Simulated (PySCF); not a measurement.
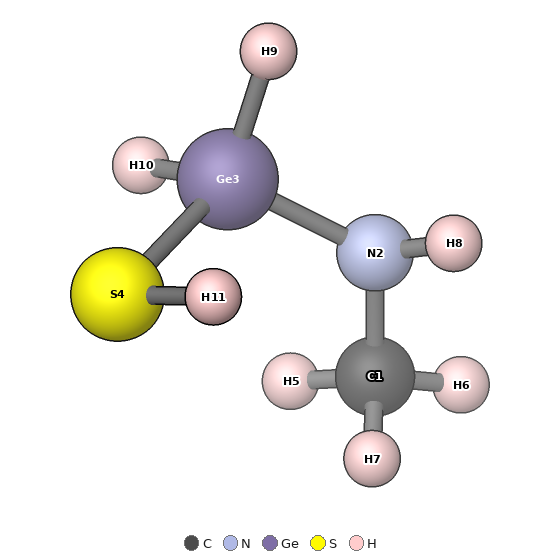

Geometry used (CH₇GeNS, SMILES C[NH][GeH2][SH], singlet).

Kohn-Sham orbital energies near the frontier, PBE0/def2-SVPD, PySCF 2.14.0, at a GFN2-xTB geometry (no frequency check), isolated molecule; empty levels in grey, levels within 0.03 eV side by side.

Q: Where do the frontier orbitals lie?

A: HOMO at −6.79 eV, LUMO at 0.10 eV, 6.89 eV apart.

Q: List the levels with the atoms that carry most of them (a dash for levels above zero or within 0.03 eV of another, where shares mean little).

A:
```tsv
orbital	energy (eV)	Löwdin shares
LUMO+1	0.20	–
LUMO	0.10	–
HOMO	−6.79	N2 53 %, S4 19 %, C1 10 %
HOMO−1	−7.40	S4 70 %, Ge3 11 %, H11 6 %
HOMO−2	−9.35	S4 52 %, Ge3 20 %, H9 10 %
```

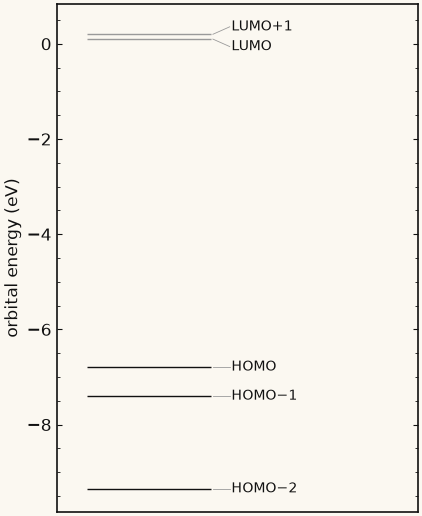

Note: the tight-binding geometry is rougher than a DFT one and adds to the error; one conformer of a flexible molecule; empty levels above zero depend strongly on the basis.

Cost: a run of the TDDFT PBE0/def2-SVPD calculation behind this (11 atoms in its input) took 12 s of wall time on one thread of Arm Neoverse V2, with a peak memory of 0.64 GiB. The host was shared with other jobs, which can slow a run.
